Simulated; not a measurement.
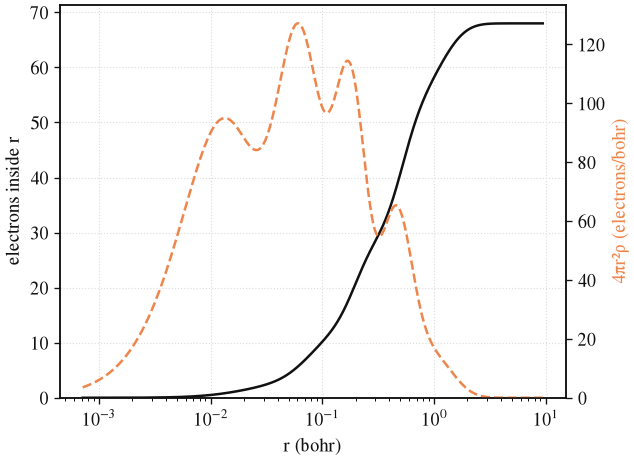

The Yb²⁺ ion; electrons: [Xe] 4f14. All numbers are computed, not measured: scalar-relativistic Kohn-Sham, LB94 model potential, spin-unpolarised, spherical densities, finite nucleus (the in-house radial solver).

The plot shows the number of electrons inside radius r (solid) and the radial density 4πr²ρ (dashed).

What does the plot show?

The count levels off at 68 electrons. Half of them lie within 0.396 bohr, 90 % within 1.21 bohr and 99 % within 2.24 bohr. The radial density has minima at 0.0258, 0.110 and 0.323 bohr, where the count stands at 1.9, 11.1 and 29.8; these part the shells that the density resolves.

Time and hardware: the run behind this took 15 s (wall time) on one thread (processor not recorded).
